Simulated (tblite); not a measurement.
**Geometry relaxation of C5H9FO3Si**

- system: C5H9FO3Si
- method: GFN2-xTB geometry optimisation, gas phase (tblite 0.8.0)

It belongs to a series of runs on one base structure; here: H on C replaced by OC2H5.

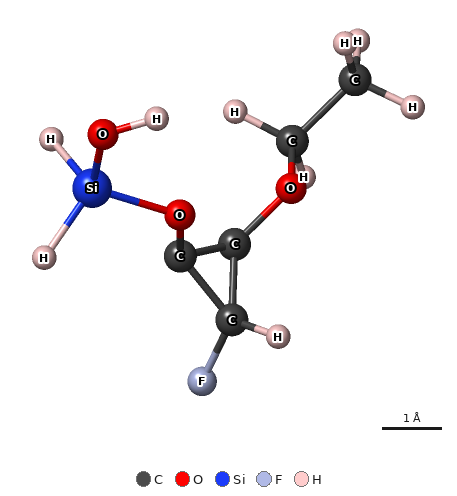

*The input geometry (ball-and-stick view, seen at a tilt).*

Bond lengths as drawn: C–C 1.34 to 1.51 Å, C–F 1.38 Å, C–H 1.08 to 1.11 Å, C–O 1.36 to 1.43 Å, H–O 0.97 Å, H–Si 1.48 to 1.49 Å and O–Si 1.66 Å.

Summary

```tsv
quantity	value
outcome	converged
total energy	−924.7399 eV
hardware	1 CPU thread, shared host
wall time	1.6 s
peak memory	0.18 GiB
```

Input file
```
{"job": {"kind": "relax", "xc": "GFN2-xTB", "basis": "xTB"}, "charge": 0, "multiplicity": 1}
C     -3.057700     0.382600     0.886800
C     -2.091000    -0.540200     0.188000
O     -1.091300     0.249900    -0.454600
C     -0.205800    -0.572300    -1.089300
C      1.120100    -0.458200    -0.912500
O      1.672800     0.511200    -0.126400
Si     2.966100     0.037100     0.805500
O      3.449300     1.313200     1.758300
C      0.588400    -0.286700    -2.239700
F      0.787500    -1.288800    -3.161300
H     -2.551500     1.019100     1.612100
H     -3.544700     1.049800     0.162600
H     -3.848900    -0.181000     1.416300
H     -2.616500    -1.163200    -0.537200
H     -1.615700    -1.186100     0.946100
H      2.567100    -1.086500     1.704500
H      4.098200    -0.375100    -0.048800
H      2.822100     2.048200     1.760500
H      0.541700     0.701200    -2.678600
```

The first line tells a small driver script what to run in tblite; the rest is the geometry in Å.

Launched with:
```bash
OMP_NUM_THREADS=1 python <driver script> task.json out
```

Log
```
step      E/eV     max force
  0    -922.28566    2.984
  1    -922.56691    2.388
  2    -922.81267    1.220
  3    -923.00952    1.121
  4    -923.15634    1.000
  5    -923.34420    1.131
  6    -923.52058    1.056
  7    -923.65360    0.980
  8    -923.79125    0.823
  9    -923.89191    0.923
 10    -923.97857    0.887
 11    -924.05117    0.745
 12    -924.09746    0.694
 13    -924.12284    0.420
 14    -924.14632    0.389
 15    -924.16893    0.309
 16    -924.18474    0.320
 17    -924.19888    0.286
 18    -924.21157    0.296
 19    -924.22279    0.218
 20    -924.23478    0.245
 21    -924.24926    0.237
 22    -924.26234    0.300
 23    -924.27206    0.218
 24    -924.27953    0.246
 25    -924.28660    0.255
 26    -924.29642    0.257
 27    -924.30943    0.262
 28    -924.32479    0.254
 29    -924.34058    0.388
 30    -924.35491    0.291
 31    -924.37117    0.383
 32    -924.38765    0.372
 33    -924.40427    0.261
 34    -924.41231    0.251
 35    -924.42263    0.230
 36    -924.43148    0.309
 37    -924.44093    0.244
 38    -924.44804    0.189
 39    -924.45432    0.205
 40    -924.46010    0.199
 41    -924.46615    0.204
 42    -924.47118    0.177
 43    -924.47570    0.197
 44    -924.47984    0.202
 45    -924.48456    0.185
 46    -924.49058    0.175
 47    -924.49769    0.195
 48    -924.50438    0.189
 49    -924.51002    0.161
 50    -924.51535    0.174
 51    -924.52108    0.191
 52    -924.52660    0.158
 53    -924.53138    0.200
 54    -924.53655    0.238
 55    -924.54421    0.204
 56    -924.55661    0.300
 57    -924.56793    0.390
 58    -924.57886    0.341
 59    -924.58619    0.280
 60    -924.59068    0.268
 61    -924.59524    0.141
 62    -924.59869    0.134
 63    -924.60226    0.222
 64    -924.60675    0.215
 65    -924.60974    0.142
 66    -924.61189    0.110
 67    -924.61415    0.171
 68    -924.61658    0.135
 69    -924.61857    0.098
 70    -924.62006    0.129
 71    -924.62134    0.126
 72    -924.62311    0.080
 73    -924.62483    0.096
 74    -924.62645    0.103
 75    -924.62851    0.161
 76    -924.63153    0.183
 77    -924.63576    0.170
 78    -924.64093    0.210
 79    -924.64625    0.210
 80    -924.65049    0.217
 81    -924.65268    0.159
 82    -924.65584    0.132
 83    -924.65779    0.109
 84    -924.65980    0.090
 85    -924.66113    0.091
 86    -924.66297    0.094
 87    -924.66508    0.104
 88    -924.66827    0.145
 89    -924.67179    0.129
 90    -924.67492    0.126
 91    -924.67662    0.091
 92    -924.67762    0.067
 93    -924.67838    0.061
 94    -924.67963    0.076
 95    -924.68079    0.073
 96    -924.68194    0.061
 97    -924.68273    0.047
 98    -924.68325    0.061
 99    -924.68380    0.057
100    -924.68457    0.087
101    -924.68536    0.073
102    -924.68606    0.051
103    -924.68649    0.035
104    -924.68676    0.034
105    -924.68724    0.047
106    -924.68772    0.059
107    -924.68821    0.070
108    -924.68870    0.064
109    -924.68929    0.056
110    -924.69009    0.076
111    -924.69114    0.083
112    -924.69226    0.082
113    -924.69315    0.119
114    -924.69395    0.132
115    -924.69480    0.062
116    -924.69566    0.066
117    -924.69627    0.059
118    -924.69686    0.058
119    -924.69723    0.052
120    -924.69760    0.042
121    -924.69803    0.041
122    -924.69849    0.035
123    -924.69885    0.035
124    -924.69914    0.034
125    -924.69943    0.045
126    -924.69981    0.044
127    -924.70035    0.059
128    -924.70111    0.066
129    -924.70206    0.059
130    -924.70311    0.063
131    -924.70386    0.063
132    -924.70435    0.061
133    -924.70473    0.062
134    -924.70520    0.058
135    -924.70578    0.052
136    -924.70636    0.064
137    -924.70696    0.073
138    -924.70770    0.066
139    -924.70863    0.066
140    -924.70955    0.059
141    -924.71030    0.101
142    -924.71108    0.087
143    -924.71207    0.084
144    -924.71444    0.090
145    -924.71633    0.172
146    -924.71762    0.246
147    -924.72261    0.151
148    -924.72544    0.163
149    -924.72759    0.155
150    -924.72903    0.208
151    -924.73006    0.104
152    -924.73116    0.294
153    -924.73283    0.138
154    -924.73378    0.070
155    -924.73456    0.109
156    -924.73488    0.047
157    -924.73524    0.043
158    -924.73574    0.083
159    -924.73605    0.076
160    -924.73645    0.064
161    -924.73689    0.049
162    -924.73733    0.041
163    -924.73772    0.073
164    -924.73803    0.090
165    -924.73836    0.052
166    -924.73870    0.042
167    -924.73900    0.038
168    -924.73915    0.034
169    -924.73932    0.041
170    -924.73950    0.029
171    -924.73960    0.028
172    -924.73973    0.024
173    -924.73980    0.016
174    -924.73986    0.021
175    -924.73990    0.017
176    -924.73992    0.012
177    -924.73993    0.009
```

Trajectory as extended XYZ (Å, eV, eV/Å), 6 of the 178 frames kept, from step=0 to step=177
```
19
Properties=species:S:1:pos:R:3:forces:R:3 step=0 energy=-922.28566
C    -3.0577    0.3826    0.8868   -0.9430   0.4540   0.2470
C    -2.0910   -0.5402    0.1880   -0.3340   0.2240   0.5910
O    -1.0913    0.2499   -0.4546   -1.1590  -1.4490   0.1520
C    -0.2058   -0.5723   -1.0893   -1.4550   0.6990   1.6140
C     1.1201   -0.4582   -0.9125    0.9620   1.9570   1.7300
O     1.6728    0.5112   -0.1264    1.5830  -1.5430   0.2560
Si    2.9661    0.0371    0.8055    0.7540   0.3160   0.8990
O     3.4493    1.3132    1.7583   -1.0460  -0.5820  -1.0280
C     0.5884   -0.2867   -2.2397    0.6010  -0.4840  -2.8820
F     0.7875   -1.2888   -3.1613    0.0470   0.2680  -0.2120
H    -2.5515    1.0191    1.6121    0.0790  -0.1490  -0.0650
H    -3.5447    1.0498    0.1626    0.1400  -0.2450   0.1530
H    -3.8489   -0.1810    1.4163    0.4810   0.1900  -0.3240
H    -2.6165   -1.1632   -0.5372   -0.0140  -0.1120  -0.1620
H    -1.6157   -1.1861    0.9461    0.0220  -0.0090  -0.2050
H     2.5671   -1.0865    1.7045    0.0250   0.4620  -0.3430
H     4.0982   -0.3751   -0.0488   -0.3120   0.2120   0.1930
H     2.8221    2.0482    1.7605    0.4080  -0.2190   0.1190
H     0.5417    0.7012   -2.6786    0.1620   0.0090  -0.7320
19
Properties=species:S:1:pos:R:3:forces:R:3 step=35 energy=-924.42263
C    -3.1358    0.3081    0.9696    0.0690  -0.0290  -0.1280
C    -2.1628   -0.5270    0.1414    0.0720  -0.0170  -0.0350
O    -1.6653    0.2289   -0.9808    0.0330  -0.1430   0.0660
C    -0.3602    0.1248   -1.2528   -0.0910   0.0460  -0.0630
C     0.9002    0.1749   -0.8990   -0.0150   0.0290   0.0360
O     1.7878    0.4666    0.0198    0.1450   0.0080  -0.0060
Si    3.0711   -0.1039    0.8636    0.0400  -0.0750   0.0860
O     3.5860    1.1989    1.6682   -0.0170  -0.0260   0.0090
C     0.6436   -0.1782   -2.3243   -0.1930   0.0530   0.1140
F     0.8005   -1.5069   -2.7198    0.1310  -0.0010   0.0580
H    -2.5992    0.9729    1.6461   -0.0730  -0.0770  -0.0600
H    -3.7496    0.9137    0.3080   -0.0240  -0.0400  -0.0100
H    -3.7820   -0.3595    1.5395    0.1070   0.1370   0.0100
H    -2.6693   -1.4053   -0.2844   -0.0120   0.0700   0.0820
H    -1.3395   -0.8771    0.7775    0.0170   0.0560  -0.1670
H     2.5536   -1.1498    1.7519    0.0320   0.0840  -0.0670
H     4.2435   -0.4843    0.0952   -0.1260  -0.0430  -0.1200
H     3.0128    1.9349    1.8655   -0.0210   0.0000   0.0420
H     0.8549    0.4421   -3.1931   -0.0720  -0.0280   0.1530
19
Properties=species:S:1:pos:R:3:forces:R:3 step=71 energy=-924.62134
C    -3.0425    0.3929    0.7984    0.0240   0.0100   0.0210
C    -2.1944   -0.7166    0.1933   -0.0050  -0.0070  -0.0140
O    -1.6872   -0.3685   -1.0980    0.0420  -0.0020   0.0030
C    -0.4081   -0.0228   -1.1747    0.0260   0.0260   0.0550
C     0.7329    0.4235   -0.7035   -0.0260  -0.0110   0.0060
O     1.5563    0.7798    0.2680   -0.0500  -0.0550   0.0260
Si    2.8948   -0.0824    0.7238   -0.0340  -0.0010   0.0170
O     3.7037    0.9300    1.6843    0.0060   0.0080   0.0230
C     0.7441   -0.0220   -2.1136   -0.0850  -0.0390  -0.0850
F     1.3497   -1.2493   -2.4097   -0.0010   0.0140  -0.0100
H    -2.4426    1.2800    0.9860    0.0110   0.0000  -0.0300
H    -3.8597    0.6526    0.1308    0.0400   0.0110  -0.0350
H    -3.4609    0.0455    1.7388    0.0020   0.0150   0.0290
H    -2.8082   -1.6052    0.0245   -0.0480  -0.0420   0.0060
H    -1.3696   -0.9818    0.8618    0.0400   0.0360  -0.0060
H     2.3885   -1.2326    1.4692    0.0690  -0.0160  -0.0050
H     3.7477   -0.3880   -0.4093    0.0060  -0.0160   0.0030
H     3.3032    1.7311    2.0107   -0.0200   0.0360   0.0300
H     0.8426    0.6077   -2.9881    0.0050   0.0320  -0.0340
19
Properties=species:S:1:pos:R:3:forces:R:3 step=106 energy=-924.68772
C    -2.8653    0.5089    0.6659    0.0110  -0.0170  -0.0040
C    -2.2237   -0.8141    0.2710   -0.0060  -0.0390  -0.0270
O    -1.7005   -0.7566   -1.0554    0.0170  -0.0050   0.0000
C    -0.4608   -0.2864   -1.1484   -0.0290   0.0150   0.0150
C     0.6515    0.1761   -0.6339    0.0320  -0.0100   0.0230
O     1.4282    0.4866    0.3904    0.0070   0.0030  -0.0070
Si    2.9250   -0.0985    0.7709    0.0000   0.0430  -0.0250
O     3.4288    0.9103    1.9272   -0.0170  -0.0070   0.0040
C     0.6181    0.0456   -2.1106   -0.0030  -0.0340  -0.0060
F     1.3209   -1.0056   -2.7016   -0.0160  -0.0070  -0.0090
H    -2.1189    1.2985    0.6519    0.0120   0.0370   0.0440
H    -3.6549    0.7656   -0.0355   -0.0040  -0.0080  -0.0070
H    -3.2898    0.4299    1.6626    0.0200   0.0180   0.0040
H    -2.9682   -1.6136    0.2498   -0.0130  -0.0020  -0.0040
H    -1.4254   -1.0817    0.9730   -0.0190   0.0080  -0.0170
H     2.7972   -1.4006    1.4028   -0.0050  -0.0150   0.0110
H     3.7825   -0.0763   -0.4078   -0.0170   0.0310   0.0130
H     3.1503    1.8232    1.9438    0.0200  -0.0110   0.0120
H     0.5952    0.8629   -2.8236    0.0100  -0.0020  -0.0190
19
Properties=species:S:1:pos:R:3:forces:R:3 step=142 energy=-924.71108
C    -2.6875    0.5499    0.7042   -0.0130  -0.0070  -0.0300
C    -2.3277   -0.8444    0.2171    0.0250  -0.0340  -0.0180
O    -1.7678   -0.8113   -1.0938   -0.0220  -0.0080  -0.0450
C    -0.5190   -0.3606   -1.1649   -0.0160  -0.0150   0.0130
C     0.5865    0.1193   -0.6491   -0.0140   0.0010  -0.0070
O     1.3250    0.4812    0.3866    0.0130  -0.0130  -0.0230
Si    2.8877    0.0742    0.7215    0.0310   0.0270  -0.0040
O     3.2221    0.8344    2.1046    0.0220  -0.0050  -0.0270
C     0.5948   -0.1189   -2.1133    0.0040  -0.0160   0.0020
F     1.2944   -1.2238   -2.6035    0.0130  -0.0170   0.0050
H    -1.8000    1.1760    0.7155    0.0090   0.0530   0.0200
H    -3.4253    0.9854    0.0343    0.0220   0.0690   0.0490
H    -3.0970    0.4968    1.7074   -0.0330   0.0110   0.0220
H    -3.2260   -1.4580    0.1241    0.0180  -0.0490  -0.0230
H    -1.6251   -1.3279    0.9047    0.0160   0.0030   0.0160
H     2.9830   -1.3277    1.0794   -0.0070  -0.0140   0.0060
H     3.7417    0.5086   -0.3798   -0.0300  -0.0020   0.0030
H     3.2236    1.7839    2.1900   -0.0470   0.0040   0.0080
H     0.6066    0.6370   -2.8924    0.0100   0.0100   0.0320
19
Properties=species:S:1:pos:R:3:forces:R:3 step=177 energy=-924.73993
C    -2.4428    0.5727    0.8204   -0.0010  -0.0040   0.0000
C    -2.4216   -0.7840    0.1286    0.0020   0.0020   0.0010
O    -1.8514   -0.7285   -1.1777    0.0010   0.0030   0.0030
C    -0.5578   -0.4209   -1.2111    0.0010   0.0020  -0.0010
C     0.5624   -0.0243   -0.6583    0.0010  -0.0010   0.0000
O     1.2623    0.3515    0.3970   -0.0040   0.0030   0.0000
Si    2.8912    0.2504    0.6431    0.0030  -0.0020  -0.0040
O     3.0967    0.9167    2.0983    0.0040  -0.0060   0.0010
C     0.6271   -0.3536   -2.1011    0.0040   0.0010   0.0040
F     1.2474   -1.5463   -2.4799   -0.0020  -0.0040  -0.0030
H    -1.4298    0.9135    1.0178   -0.0030   0.0030  -0.0050
H    -2.9442    1.3055    0.1928   -0.0050  -0.0030   0.0050
H    -2.9751    0.4903    1.7637   -0.0030   0.0020  -0.0010
H    -3.4366   -1.1518   -0.0364    0.0000  -0.0010   0.0000
H    -1.8675   -1.5095    0.7370   -0.0060   0.0020  -0.0030
H     3.3090   -1.1297    0.7997    0.0080  -0.0050   0.0000
H     3.5651    0.9966   -0.4149    0.0000   0.0050  -0.0010
H     2.5959    1.6746    2.3891   -0.0020   0.0060   0.0000
H     0.7599    0.3509   -2.9155    0.0010  -0.0030   0.0030
```

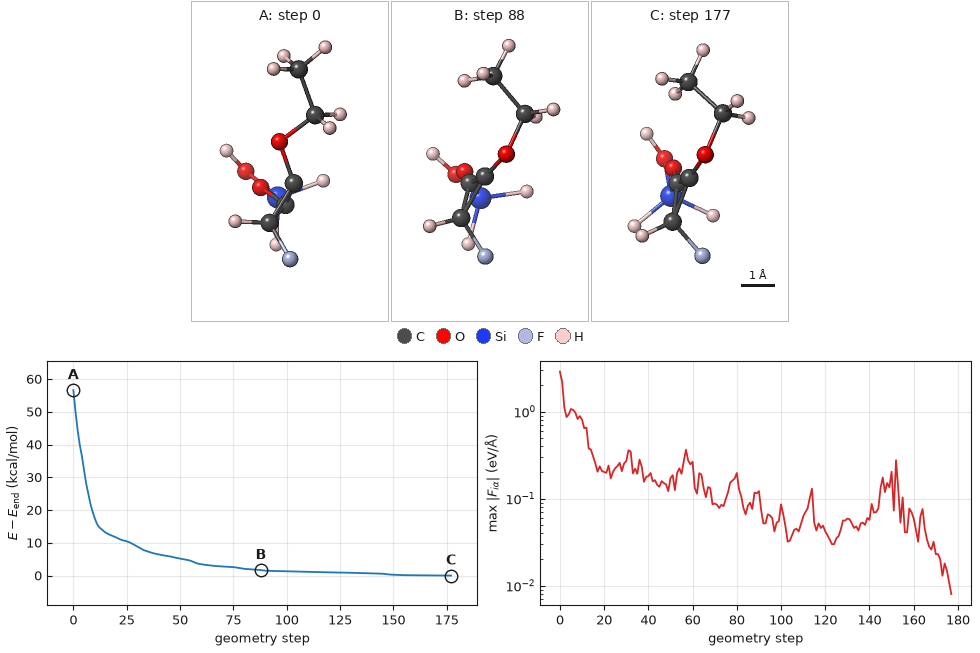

*Frames of the relaxation (ball-and-stick view, seen at an oblique angle) above the curves, on which the letters mark them (steps are counted from 0).*

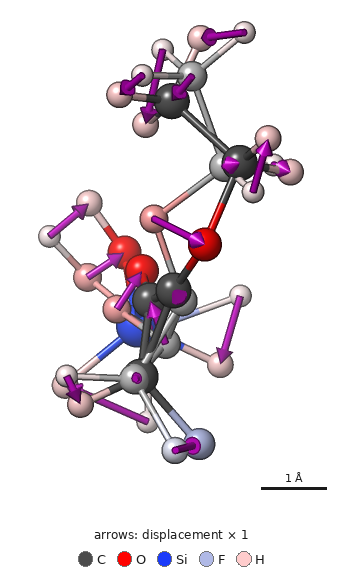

*Start (faint) and end (solid) with the displacements as pink arrows, at true length (ball-and-stick view, seen at an oblique angle). The two geometries are laid on each other by the best rigid fit.*

The largest move after the best rigid fit is that of H17, 1.48 Å. By element the largest moves are H 1.48 Å, O 1.44 Å, F 0.90 Å, C 0.75 Å, Si 0.24 Å. Distances before and after: C4–C9 1.427 → 1.483 Å, Si7–O8 1.664 → 1.614 Å, C5–O6 1.365 → 1.321 Å, Si7–H16 1.493 → 1.450 Å. Among the angles that change: O3–C4–C5 121.9° → 153.0°, C4–C5–O6 122.4° → 151.2°, O6–C5–C9 126.6° → 144.9°. Over 177 geometry steps the energy falls by 56.6 kcal/mol. Largest force component: 2.9 eV/Å at the start, 0.008 eV/Å at the end. (Atoms are counted from 1 in the order of the input.)

Hardware: one thread of Arm Neoverse V1. The machine was shared with other jobs.
